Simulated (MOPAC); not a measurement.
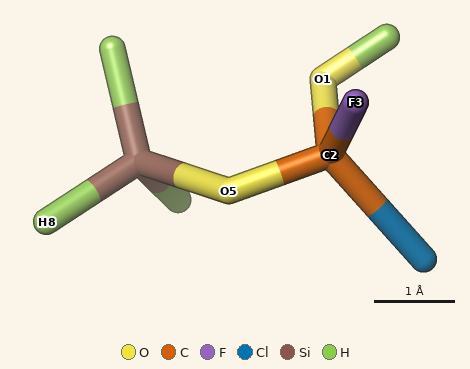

**Figure 1.** The input geometry (stick view, seen at a tilt; atoms are numbered from 1 in the order of the input).

**Run report: CH4ClFO2Si (charge +1), geometry relaxation (part 1 of 2)**

The run: geometry relaxation of CH4ClFO2Si, charge +1, multiplicity 2. Method and program: AM1, ROHF (MOPAC 23.2.5).

The geometry was optimised with AM1.

### Input (input.mop)
```
AM1 GNORM=0.5 DOUBLET CHARGE=1 CYCLES=200 RHF AUX(PRECISION=6) THREADS=1
AM1 optimise

O      0.000000 +1     0.000000 +1     0.000000 +1
C      1.402869 +1     0.000000 +1     0.000000 +1
F      1.822538 +1     1.297248 +1     0.000000 +1
Cl     2.077236 +1    -0.943758 +1    -1.397855 +1
O      1.725407 +1    -0.545549 +1     1.201787 +1
Si     0.407278 +1    -1.413846 +1     2.079764 +1
H     -0.359612 +1     0.524552 +1    -0.726476 +1
H      1.163986 +1    -1.955499 +1     3.199616 +1
H     -0.169931 +1    -2.481408 +1     1.280128 +1
H     -0.626888 +1    -0.515800 +1     2.569015 +1
```

Machine: 1 thread of Arm Neoverse N1, 16 GiB of memory available, shared host.

Launched with:
```bash
mopac input.mop
```

### Output
```
MOPAC v23.2.5
AM1 CALCULATION RESULTS

 *  AM1        - The AM1 Hamiltonian to be used
 *  DOUBLET    - SPIN STATE DEFINED AS A DOUBLET
 *  RHF        - RESTRICTED HARTREE-FOCK CALCULATION
 *
 *
 *
 *                 CHARGE ON SYSTEM = +1
 *
 *
 *
 *  THREADS=1  - MULTI-THREADING NOT USED
 *  CYCLES=    - DO A MAXIMUM OF 200 STEPS
 *  GNORM      - EXIT WHEN GRADIENT NORM DROPS BELOW 0.500
 *  AUX        - OUTPUT AUXILIARY INFORMATION
AM1 GNORM=0.5 DOUBLET CHARGE=1 CYCLES=200 RHF AUX(PRECISION=6) THREADS=1
 AM1 optimise

   ATOM   CHEMICAL          X               Y               Z
  NUMBER   SYMBOL      (ANGSTROMS)     (ANGSTROMS)     (ANGSTROMS)

     1       O          0.00000000  *   0.00000000  *   0.00000000  *
     2       C          1.40286900  *   0.00000000  *   0.00000000  *
     3       F          1.82253800  *   1.29724800  *   0.00000000  *
     4      Cl          2.07723600  *  -0.94375800  *  -1.39785500  *
     5       O          1.72540700  *  -0.54554900  *   1.20178700  *
     6      Si          0.40727800  *  -1.41384600  *   2.07976400  *
     7       H         -0.35961200  *   0.52455200  *  -0.72647600  *
     8       H          1.16398600  *  -1.95549900  *   3.19961600  *
     9       H         -0.16993100  *  -2.48140800  *   1.28012800  *
    10       H         -0.62688800  *  -0.51580000  *   2.56901500  *

          CARTESIAN COORDINATES

    NO.       ATOM           X           Y           Z

     1         O          0.0000      0.0000      0.0000
     2         C          1.4029      0.0000      0.0000
     3         F          1.8225      1.2972      0.0000
     4        Cl          2.0772     -0.9438     -1.3979
     5         O          1.7254     -0.5455      1.2018
     6        Si          0.4073     -1.4138      2.0798
     7         H         -0.3596      0.5246     -0.7265
     8         H          1.1640     -1.9555      3.1996
     9         H         -0.1699     -2.4814      1.2801
    10         H         -0.6269     -0.5158      2.5690

           Empirical Formula: C H4 O2 F Cl Si  =    10 atoms

      MOLECULAR POINT GROUP   :   C1

 DOUBLET STATE CALCULATION

      THERE ARE   18 DOUBLY FILLED LEVELS

      RHF CALCULATION, NO. OF DOUBLY OCCUPIED LEVELS = 18

                       NO. OF SINGLY OCCUPIED LEVELS =    1

          Geometry optimization using EF

          DIAGONAL MATRIX USED AS START HESSIAN
```

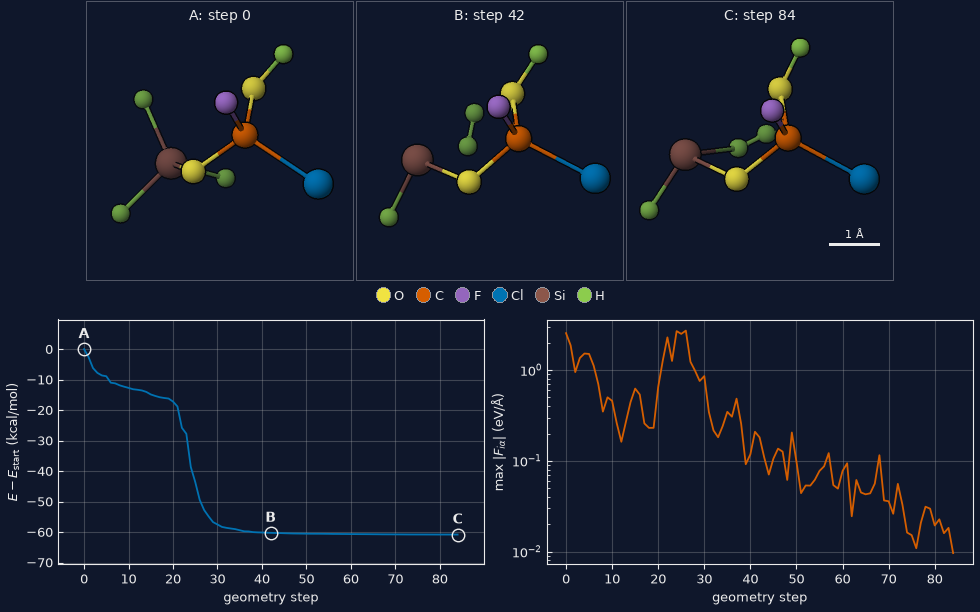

**Figure 2.** Frames of the relaxation (ball-and-stick view, seen at a tilt) above the curves, on which the letters mark them (steps are counted from 0).

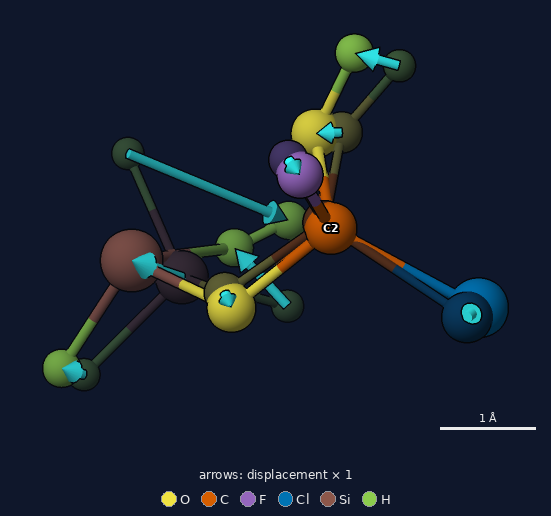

**Figure 3.** Start (faint) and end (solid) with the displacements as teal arrows, at true length (ball-and-stick view, seen at a tilt). The two geometries are laid on each other by the best rigid fit. Over 84 geometry steps the energy falls by 60.8 kcal/mol. Largest force component: 2.5 eV/Å at the start, 0.0096 eV/Å at the end. H10 moves most after the best rigid fit: 2.04 Å. Largest moves by element: H 2.04 Å, Si 0.80 Å, Cl 0.31 Å, O 0.29 Å, F 0.24 Å, C 0.10 Å. Among the contacts that change: H9–H10 2.395 → 0.701 Å, Si6–H10 1.454 → 2.460 Å, Si6–H9 1.453 → 1.845 Å, O5–Si6 1.806 → 1.723 Å. New bonds form: H9–H10 (2.39 → 0.70 Å). Bonds break: Si6–H10 (1.45 → 2.46 Å). Among the angles that change: H8–Si6–H9 110.9° → 95.2°, O5–Si6–H8 100.0° → 109.2°, O5–Si6–H9 112.1° → 105.0°. (Atoms are counted from 1 in the order of the input.)

```
 CYCLE:     1 TIME:   0.047 TIME LEFT:  2.00D  GRAD.:   105.773 HEAT:  89.27956
 CYCLE:     2 TIME:   0.051 TIME LEFT:  2.00D  GRAD.:    88.676 HEAT:  86.71613
 CYCLE:     3 TIME:   0.020 TIME LEFT:  2.00D  GRAD.:    50.751 HEAT:  83.09013
 CYCLE:     4 TIME:   0.043 TIME LEFT:  2.00D  GRAD.:    60.979 HEAT:  81.49082
 CYCLE:     5 TIME:   0.020 TIME LEFT:  2.00D  GRAD.:    77.886 HEAT:  80.65775
 CYCLE:     6 TIME:   0.020 TIME LEFT:  2.00D  GRAD.:    85.632 HEAT:  80.39686
 CYCLE:     7 TIME:   0.043 TIME LEFT:  2.00D  GRAD.:    41.622 HEAT:  78.28122
 CYCLE:     8 TIME:   0.035 TIME LEFT:  2.00D  GRAD.:    41.976 HEAT:  78.06324
 CYCLE:     9 TIME:   0.020 TIME LEFT:  2.00D  GRAD.:    22.126 HEAT:  77.41782
 CYCLE:    10 TIME:   0.020 TIME LEFT:  2.00D  GRAD.:    21.541 HEAT:  76.97494
 CYCLE:    11 TIME:   0.020 TIME LEFT:  2.00D  GRAD.:    22.305 HEAT:  76.57912
 CYCLE:    12 TIME:   0.016 TIME LEFT:  2.00D  GRAD.:    11.515 HEAT:  76.13433
 CYCLE:    13 TIME:   0.020 TIME LEFT:  2.00D  GRAD.:     9.568 HEAT:  75.96056
 CYCLE:    14 TIME:   0.020 TIME LEFT:  2.00D  GRAD.:    11.625 HEAT:  75.72895
 CYCLE:    15 TIME:   0.020 TIME LEFT:  2.00D  GRAD.:    19.280 HEAT:  75.25592
 CYCLE:    16 TIME:   0.020 TIME LEFT:  2.00D  GRAD.:    26.383 HEAT:  74.42489
 CYCLE:    17 TIME:   0.035 TIME LEFT:  2.00D  GRAD.:    24.868 HEAT:  73.93415
 CYCLE:    18 TIME:   0.020 TIME LEFT:  2.00D  GRAD.:    17.660 HEAT:  73.51204
 CYCLE:    19 TIME:   0.016 TIME LEFT:  2.00D  GRAD.:    10.705 HEAT:  73.26631
 CYCLE:    20 TIME:   0.020 TIME LEFT:  2.00D  GRAD.:    11.223 HEAT:  73.08509
 CYCLE:    21 TIME:   0.016 TIME LEFT:  2.00D  GRAD.:    35.156 HEAT:  72.09304
 CYCLE:    22 TIME:   0.023 TIME LEFT:  2.00D  GRAD.:    68.561 HEAT:  70.47736
 CYCLE:    23 TIME:   0.047 TIME LEFT:  2.00D  GRAD.:   125.365 HEAT:  63.47161
 CYCLE:    24 TIME:   0.035 TIME LEFT:  2.00D  GRAD.:    64.771 HEAT:  61.51458
 CYCLE:    25 TIME:   0.023 TIME LEFT:  2.00D  GRAD.:   110.726 HEAT:  50.63560
 CYCLE:    26 TIME:   0.035 TIME LEFT:  2.00D  GRAD.:   142.255 HEAT:  45.69144
 CYCLE:    27 TIME:   0.020 TIME LEFT:  2.00D  GRAD.:   115.676 HEAT:  39.83995
 CYCLE:    28 TIME:   0.039 TIME LEFT:  2.00D  GRAD.:    70.865 HEAT:  36.50086
 CYCLE:    29 TIME:   0.020 TIME LEFT:  2.00D  GRAD.:    58.999 HEAT:  34.42212
 CYCLE:    30 TIME:   0.020 TIME LEFT:  2.00D  GRAD.:    31.040 HEAT:  32.54309
 CYCLE:    31 TIME:   0.016 TIME LEFT:  2.00D  GRAD.:    37.145 HEAT:  31.76205
 CYCLE:    32 TIME:   0.020 TIME LEFT:  2.00D  GRAD.:    20.920 HEAT:  30.96297
 CYCLE:    33 TIME:   0.016 TIME LEFT:  2.00D  GRAD.:    12.507 HEAT:  30.66322
 CYCLE:    34 TIME:   0.020 TIME LEFT:  2.00D  GRAD.:    11.447 HEAT:  30.43877
 CYCLE:    35 TIME:   0.016 TIME LEFT:  2.00D  GRAD.:    11.940 HEAT:  30.22856
 CYCLE:    36 TIME:   0.020 TIME LEFT:  2.00D  GRAD.:    14.788 HEAT:  29.87307
 CYCLE:    37 TIME:   0.016 TIME LEFT:  2.00D  GRAD.:    12.899 HEAT:  29.51401
 CYCLE:    38 TIME:   0.020 TIME LEFT:  2.00D  GRAD.:    23.511 HEAT:  29.47803
 CYCLE:    39 TIME:   0.016 TIME LEFT:  2.00D  GRAD.:    12.143 HEAT:  29.25569
 CYCLE:    40 TIME:   0.016 TIME LEFT:  2.00D  GRAD.:     4.700 HEAT:  29.17578
 CYCLE:    41 TIME:   0.020 TIME LEFT:  2.00D  GRAD.:     5.143 HEAT:  29.13108
 CYCLE:    42 TIME:   0.016 TIME LEFT:  2.00D  GRAD.:     9.361 HEAT:  29.06027
 CYCLE:    43 TIME:   0.016 TIME LEFT:  2.00D  GRAD.:     7.559 HEAT:  29.01757
 CYCLE:    44 TIME:   0.020 TIME LEFT:  2.00D  GRAD.:     5.138 HEAT:  28.96515
 CYCLE:    45 TIME:   0.016 TIME LEFT:  2.00D  GRAD.:     3.743 HEAT:  28.94114
 CYCLE:    46 TIME:   0.016 TIME LEFT:  2.00D  GRAD.:     6.072 HEAT:  28.88882
 CYCLE:    47 TIME:   0.020 TIME LEFT:  2.00D  GRAD.:     7.166 HEAT:  28.84638
 CYCLE:    48 TIME:   0.016 TIME LEFT:  2.00D  GRAD.:     5.299 HEAT:  28.80557
 CYCLE:    49 TIME:   0.016 TIME LEFT:  2.00D  GRAD.:     3.295 HEAT:  28.78365
 CYCLE:    50 TIME:   0.020 TIME LEFT:  2.00D  GRAD.:     8.461 HEAT:  28.76377
 CYCLE:    51 TIME:   0.016 TIME LEFT:  2.00D  GRAD.:     4.755 HEAT:  28.73895
 CYCLE:    52 TIME:   0.016 TIME LEFT:  2.00D  GRAD.:     2.012 HEAT:  28.72679
 CYCLE:    53 TIME:   0.020 TIME LEFT:  2.00D  GRAD.:     1.921 HEAT:  28.72158
 CYCLE:    54 TIME:   0.016 TIME LEFT:  2.00D  GRAD.:     2.102 HEAT:  28.71714
 CYCLE:    55 TIME:   0.016 TIME LEFT:  2.00D  GRAD.:     3.171 HEAT:  28.70346
 CYCLE:    56 TIME:   0.016 TIME LEFT:  2.00D  GRAD.:     3.812 HEAT:  28.68586
 CYCLE:    57 TIME:   0.020 TIME LEFT:  2.00D  GRAD.:     4.046 HEAT:  28.65785
 CYCLE:    58 TIME:   0.016 TIME LEFT:  2.00D  GRAD.:     4.971 HEAT:  28.65327
 CYCLE:    59 TIME:   0.016 TIME LEFT:  2.00D  GRAD.:     2.553 HEAT:  28.63505
 CYCLE:    60 TIME:   0.020 TIME LEFT:  2.00D  GRAD.:     2.324 HEAT:  28.62679
 CYCLE:    61 TIME:   0.016 TIME LEFT:  2.00D  GRAD.:     3.633 HEAT:  28.60350
 CYCLE:    62 TIME:   0.020 TIME LEFT:  2.00D  GRAD.:     4.081 HEAT:  28.60139
 CYCLE:    63 TIME:   0.016 TIME LEFT:  2.00D  GRAD.:     1.269 HEAT:  28.58818
 CYCLE:    64 TIME:   0.016 TIME LEFT:  2.00D  GRAD.:     2.518 HEAT:  28.58200
 CYCLE:    65 TIME:   0.016 TIME LEFT:  2.00D  GRAD.:     1.817 HEAT:  28.57341
 CYCLE:    66 TIME:   0.020 TIME LEFT:  2.00D  GRAD.:     2.406 HEAT:  28.55442
 CYCLE:    67 TIME:   0.016 TIME LEFT:  2.00D  GRAD.:     2.215 HEAT:  28.54755
 CYCLE:    68 TIME:   0.016 TIME LEFT:  2.00D  GRAD.:     4.003 HEAT:  28.52488
 CYCLE:    69 TIME:   0.016 TIME LEFT:  2.00D  GRAD.:     4.821 HEAT:  28.51999
 CYCLE:    70 TIME:   0.016 TIME LEFT:  2.00D  GRAD.:     1.779 HEAT:  28.51494
 CYCLE:    71 TIME:   0.020 TIME LEFT:  2.00D  GRAD.:     1.369 HEAT:  28.50446
 CYCLE:    72 TIME:   0.016 TIME LEFT:  2.00D  GRAD.:     1.360 HEAT:  28.49761
 CYCLE:    73 TIME:   0.016 TIME LEFT:  2.00D  GRAD.:     2.213 HEAT:  28.48670
 CYCLE:    74 TIME:   0.020 TIME LEFT:  2.00D  GRAD.:     1.550 HEAT:  28.47716
 CYCLE:    75 TIME:   0.016 TIME LEFT:  2.00D  GRAD.:     0.988 HEAT:  28.47182
 CYCLE:    76 TIME:   0.016 TIME LEFT:  2.00D  GRAD.:     0.717 HEAT:  28.47043
 CYCLE:    77 TIME:   0.020 TIME LEFT:  2.00D  GRAD.:     0.653 HEAT:  28.46898
 CYCLE:    78 TIME:   0.016 TIME LEFT:  2.00D  GRAD.:     0.969 HEAT:  28.46692
 CYCLE:    79 TIME:   0.016 TIME LEFT:  2.00D  GRAD.:     1.368 HEAT:  28.46312
 CYCLE:    80 TIME:   0.020 TIME LEFT:  2.00D  GRAD.:     1.467 HEAT:  28.45736
 CYCLE:    81 TIME:   0.016 TIME LEFT:  2.00D  GRAD.:     1.063 HEAT:  28.45553
 CYCLE:    82 TIME:   0.016 TIME LEFT:  2.00D  GRAD.:     0.948 HEAT:  28.45452
 CYCLE:    83 TIME:   0.016 TIME LEFT:  2.00D  GRAD.:     0.620 HEAT:  28.45429
 CYCLE:    84 TIME:   0.020 TIME LEFT:  2.00D  GRAD.:     0.715 HEAT:  28.45400
 CYCLE:    85 TIME:   0.016 TIME LEFT:  2.00D  GRAD.:     0.468 HEAT:  28.45359

     GRADIENT =  0.46819 IS LESS THAN CUTOFF =  0.50000

 -------------------------------------------------------------------------------
 AM1 GNORM=0.5 DOUBLET CHARGE=1 CYCLES=200 RHF AUX(PRECISION=6) THREADS=1
 AM1 optimise

     GEOMETRY OPTIMISED USING EIGENVECTOR FOLLOWING (EF).
     SCF FIELD WAS ACHIEVED

                              AM1 CALCULATION

          FINAL HEAT OF FORMATION =         28.45359 KCAL/MOL =     119.04980 KJ/MOL

          COSMO AREA              =        143.93 SQUARE ANGSTROMS
          COSMO VOLUME            =        140.42 CUBIC ANGSTROMS

          GRADIENT NORM           =          0.46819          =       0.14805 PER ATOM
          IONIZATION POTENTIAL    =         14.888044 EV          STATE:   1 DOUBLET A
          HOMO (SOMO) LUMO (EV)   =      -16.668 (-10.708) -6.506
          NO. OF FILLED LEVELS    =         18
          AND NO. OF OPEN LEVELS  =          1
          MOLECULAR WEIGHT        =        130.5783         POINT GROUP:  C1

          MOLECULAR DIMENSIONS (Angstroms)

            Atom       Atom       Distance
            H     8   Cl     4     4.88868
            H    10    F     3     4.13202
            H     7   Cl     4     2.85110

          SCF CALCULATIONS        =         94

          WALL-CLOCK TIME         =      1.746 SECONDS
          COMPUTATION TIME        =      1.633 SECONDS

   ATOM   CHEMICAL          X               Y               Z
  NUMBER   SYMBOL      (ANGSTROMS)     (ANGSTROMS)     (ANGSTROMS)

     1       O          0.04490478  *   0.02967954  *   0.15641144  *
     2       C          1.45031711  *  -0.02711738  *  -0.03690176  *
     3       F          1.92459658  *   1.24107338  *   0.05929829  *
     4      Cl          1.94442037  *  -0.93415691  *  -1.46860004  *
     5       O          1.78942555  *  -0.69789026  *   1.13590214  *
     6      Si          0.55772004  *  -1.03152707  *   2.29362792  *
     7       H         -0.38413168  *   0.72322017  *  -0.37071795  *
     8       H          1.02645341  *  -2.03428776  *   3.20539220  *
     9       H         -0.63169494  *  -2.13924179  *   1.42145540  *
    10       H         -1.05037541  *  -2.22675010  *   0.86605568  *

                             CARTESIAN COORDINATES

   1    O        0.044904780     0.029679541     0.156411441
   2    C        1.450317107    -0.027117382    -0.036901762
   3    F        1.924596578     1.241073379     0.059298291
   4   Cl        1.944420371    -0.934156914    -1.468600043
   5    O        1.789425554    -0.697890260     1.135902135
   6   Si        0.557720037    -1.031527066     2.293627920
   7    H       -0.384131682     0.723220166    -0.370717955
   8    H        1.026453405    -2.034287762     3.205392204
   9    H       -0.631694944    -2.139241794     1.421455402
  10    H       -1.050375412    -2.226750099     0.866055683

           Empirical Formula: C H4 O2 F Cl Si  =    10 atoms

      MOLECULAR POINT GROUP   :   C1

                  EIGENVALUES
 -54.65633 -44.90484 -41.96214 -41.64362 -30.78777 -25.48442 -24.69429 -23.92906
 -22.65676 -21.32467 -19.81749 -19.44529 -18.93707 -18.74061 -18.49286 -17.95555
 -16.72148 -16.66789 -10.70759  -6.50605  -5.12479  -4.02630  -3.63393  -2.33170
  -1.81773  -1.00006  -0.82313   0.62417

              NET ATOMIC CHARGES AND DIPOLE CONTRIBUTIONS

  ATOM NO.   TYPE          CHARGE      No. of ELECS.   s-Pop       p-Pop
    1          O          -0.435197        6.4352     1.85377     4.58143
    2          C           0.401963        3.5980     1.22085     2.37719
    3          F          -0.092793        7.0928     1.92203     5.17076
    4         Cl           0.069987        6.9300     1.98883     4.94119
    5          O          -0.521756        6.5218     1.85701     4.66474
    6         Si           1.296970        2.7030     1.11494     1.58809
    7          H           0.310846        0.6892     0.68915
    8          H          -0.148835        1.1488     1.14884
    9          H          -0.082349        1.0823     1.08235
   10          H           0.201164        0.7988     0.79884
 DIPOLE           X         Y         Z       TOTAL
 POINT-CHG.    -6.719    -2.398     6.523     9.667
 HYBRID         0.715     0.029    -1.124     1.333
 SUM           -6.004    -2.369     5.399     8.415

          ATOMIC ORBITAL ELECTRON POPULATIONS

     Atom    s        px        py        pz
    1  O   1.85377   1.24868   1.64945   1.68329
    2  C   1.22085   0.76439   0.77603   0.83677
    3  F   1.92203   1.87287   1.35615   1.94174
    4 Cl   1.98883   1.90195   1.72276   1.31648
    5  O   1.85701   1.61511   1.70205   1.34758
    6 Si   1.11494   0.54484   0.52891   0.51435
    7  H   0.68915
    8  H   1.14884
    9  H   1.08235
   10  H   0.79884

 *                    *
 * JOB ENDED NORMALLY *
 *                    *

 TOTAL JOB TIME:             1.75 SECONDS

 == MOPAC DONE ==
```
